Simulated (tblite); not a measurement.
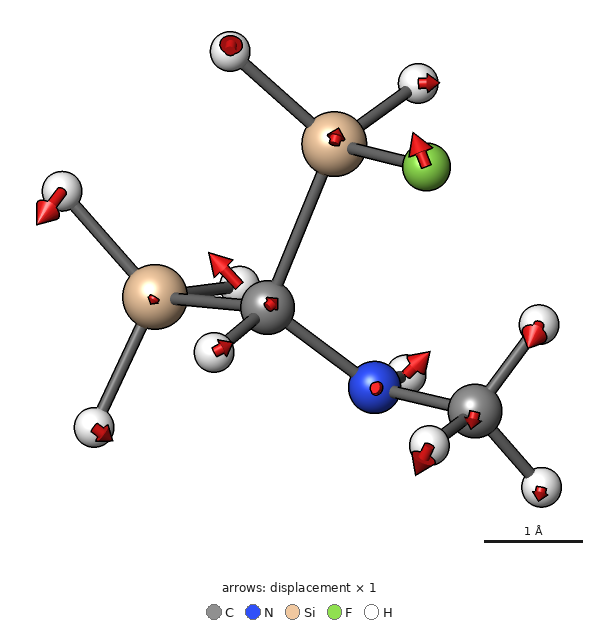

This is a relaxation of C₂H₁₀FNSi₂. The starting structure is drawn; red arrows show the displacements, at their true length. The two geometries are superimposed by the best rigid fit.

Style: ball-and-stick. Shown at a tilt.

Level of theory: GFN2-xTB geometry optimisation, gas phase in tblite 0.8.0. 

Which element moves most?

Hydrogen: up to 0.53 Å, against 0.39 Å for fluorine.

What happened in the run?

The atom that moves furthest after the best rigid fit is an H atom (0.53 Å). By element the largest moves are H 0.53 Å, F 0.39 Å, C 0.20 Å, Si 0.19 Å, N 0.12 Å. Near-neighbour distances that change, for instance: F–Si 1.694 → 1.618 Å, C–Si 1.861 → 1.910 Å, C–N 1.421 → 1.468 Å, C–N 1.409 → 1.448 Å. Bond angles that change, for instance: N–C–Si 107.8° → 115.6°, H–Si–H 103.7° → 110.0°, H–Si–H 109.4° → 115.2°. Among other motions, groups turn about C–N by about 20°. Over 73 geometry steps the energy falls by 52.3 kJ/mol. The run took 0.73 s on 1 thread of Arm Neoverse N1, with other jobs on the host.
